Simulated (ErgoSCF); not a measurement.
**C7H16 (2-methylhexane) at UPBE/DunningDZ**

Aim: the energy change on altering one bond length of C7H16 (2-methylhexane) at UPBE/DunningDZ, from 2 runs. 

The results are computed with ErgoSCF 3.8.

3 further runs of the same task are left out: 1 that didn't finish, 2 set aside as unsound or not needed.

**1. The system as given**

C7H16 has 23 atoms, charge 0, and is taken as a singlet. As SMILES, `CCCCC(C)C`. The shape is that of a PBE0-D4/def2-TZVP optimisation. This is one conformer, not always the lowest.

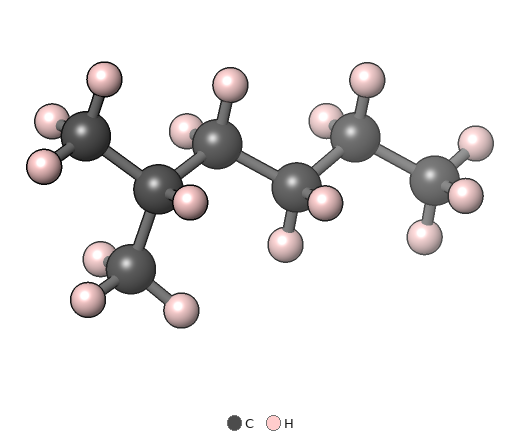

Viewed from a chosen angle; carbon dark grey, hydrogen pink.

**2. The energy at UPBE/DunningDZ**

The input, input.xyz:

```xyz
23

C     -3.377400     0.107900    -0.769600
C     -2.147700    -0.662700    -0.322100
C     -0.925900     0.222300    -0.135800
C      0.305500    -0.549300     0.308300
C      1.534700     0.304700     0.607100
C      2.032300     1.050900    -0.623000
C      2.646200    -0.552600     1.194600
H     -3.648400     0.875300    -0.038900
H     -3.200300     0.612000    -1.724000
H     -4.241100    -0.548900    -0.896700
H     -1.916200    -1.444800    -1.054600
H     -2.361400    -1.184600     0.618000
H     -1.152900     1.000700     0.604300
H     -0.723600     0.748000    -1.075600
H      0.053900    -1.124800     1.207800
H      0.567900    -1.290500    -0.458900
H      1.245700     1.049100     1.361700
H      2.923200     1.639600    -0.389500
H      2.299900     0.346300    -1.417600
H      1.280800     1.734700    -1.022300
H      2.966700    -1.314300     0.476300
H      3.521800     0.049600     1.450400
H      2.316100    -1.068800     2.100000
```

Command:

```sh
ergo -m input.xyz -e 'set_nthreads(1)' -e 'XC.type = "LMG"' -e 'spin_polarization = 0' -e 'tmpdir = "."' -e 'basis = "DunningDZ"' -e 'scf.max_number_of_iterations = 150' -e 'scf.starting_guess_disturbance = 0.05' -e 'scf.force_unrestricted = 1' -e 'scf.use_diagonalization = 1' -e 'scf.output_mulliken_pop = 1' -e 'run "PBE"'
```

Log:

```text
[...]
INDF Weighted mixed functional:
[...]
INSC Energy   1 =       -190.71339911195
[...]
INDE E_LUMO =          0.08909089873
[...]
INSC Energy  16 =       -275.94201255509  ( diff     -0.000000000004206 )
[...]
RESC CONVERGED after  16 iterations.
RESC FINAL ENERGY:       -275.94201255509
RESC FINAL <S2> =          0.00000000000
[...]
INSC SCF: dipole_moment_x [atomic units] =      -0.01289793
INSC SCF: dipole_moment_y [atomic units] =       0.00126947
INSC SCF: dipole_moment_z [atomic units] =       0.03044589
[...]
```

Run time: 49 s. Hardware: 1 thread of Arm Neoverse V2, shared host; peak memory 0.26 GiB.

**3. The distorted shape, same level**

The input, molecule.xyz:

```xyz
23

C     -3.387522     0.081597    -0.722577
C     -2.157822    -0.689003    -0.275077
C     -0.936022     0.195997    -0.088777
C      0.295378    -0.575603     0.355323
C      1.524578     0.278397     0.654123
C      2.022178     1.024597    -0.575977
C      2.636078    -0.578903     1.241623
H     -3.658522     0.848997     0.008123
H     -3.210422     0.585697    -1.676977
H     -4.251222    -0.575203    -0.849677
H     -1.926322    -1.471103    -1.007577
H     -2.371522    -1.210903     0.665023
H     -1.163022     0.974397     0.651323
H     -0.723600     0.748000    -1.075600
H      0.043778    -1.151103     1.254823
H      0.557778    -1.316803    -0.411877
H      1.235578     1.022797     1.408723
H      2.913078     1.613297    -0.342477
H      2.289778     0.319997    -1.370577
H      1.270678     1.708397    -0.975277
H      2.956578    -1.340603     0.523323
H      3.511678     0.023297     1.497423
H      2.305978    -1.095103     2.147023
```

Command:

```sh
ergo -m molecule.xyz -e 'set_nthreads("env")' -e 'scf.max_number_of_iterations = 150' -e 'XC.type = "LMG"' -e 'charge = 0' -e 'scf.force_unrestricted = 1' -e 'basis = "DunningDZ"' -e 'scf.use_diagonalization = 1' -e 'scf.starting_guess_disturbance = 0.05' -e 'tmpdir = "."' -e 'scf.output_mulliken_pop = 1' -e 'run "PBE"'
```

Log:

```text
[...]
INDF Weighted mixed functional:
[...]
INSC Energy   1 =       -190.69598580264
[...]
INDE E_LUMO =          0.08892632539
[...]
INSC Energy  16 =       -275.94122939288  ( diff     -0.000000000005571 )
[...]
RESC CONVERGED after  16 iterations.
RESC FINAL ENERGY:       -275.94122939288
RESC FINAL <S2> =          0.00000000000
[...]
INSC SCF: dipole_moment_x [atomic units] =      -0.01676393
INSC SCF: dipole_moment_y [atomic units] =      -0.01157681
INSC SCF: dipole_moment_z [atomic units] =       0.04725963
[...]
```

Run time: 48 s. Hardware: 1 thread of Arm Neoverse V2, shared host; peak memory 0.26 GiB.

**4. Summary of results**

At UPBE/DunningDZ:

```
                                                          quantity          value
                                         first shape: total energy  -275.94201 Eh
                                        first shape: dipole moment         0.08 D
                                     distorted shape: total energy  -275.94123 Eh
                                    distorted shape: dipole moment         0.13 D
energy change with the C3–H14 bond stretched from 1.096 to 1.150 Å       0.021 eV
```

**Reading.** With the C3–H14 bond stretched from 1.096 to 1.150 Å the energy rises by 0.02 eV (0.5 kcal/mol). The first shape isn't relaxed at this level, so the change isn't measured from a minimum.
